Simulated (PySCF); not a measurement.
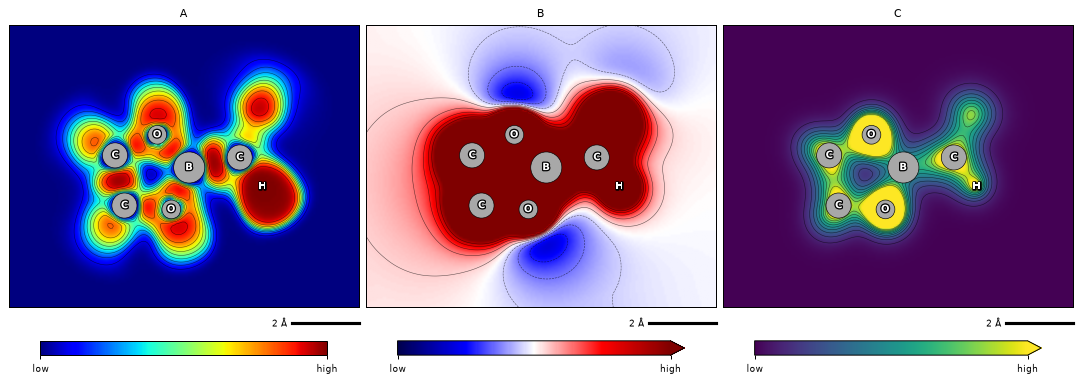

C$_{5}$H$_{9}$BO$_{2}$ (SMILES C1COB(C2CC2)O1): 3 fields on the plane of atoms O3, B4 and O8, with unlabelled colour scales. Grey discs cover the atomic cores.

Geometry: PBE0-D3(BJ)/def2-SVP.

The calculation used PySCF 2.14.0, B3LYP/def2-SVPD, SCF density, gas phase.

Which field does each panel show? The fields are: electron density, electron localisation function and electrostatic potential.

Panel A: electron localisation function. Panel B: electrostatic potential (strongly positive close to the atoms, with negative regions outside electron-rich atoms). Panel C: electron density. From the grid: B–O (1.37 Å): the density is about 2.1 e/Å³ at the midpoint; the ELF peaks at about 0.90 between the atoms: a short, strongly polar bond. C–O (1.42 Å): the density is about 2 e/Å³ at the midpoint, with its minimum of 1.7 e/Å³ about 0.5 Å from C; the ELF peaks at about 0.90 between the atoms; a polar covalent bond.

Run time: the TDDFT B3LYP/def2-SVPD run behind this (17 atoms in its input) took 9 min of wall time on one thread of Arm Neoverse N1, with a peak memory of 1.1 GiB. The host was shared, so the time is rough.
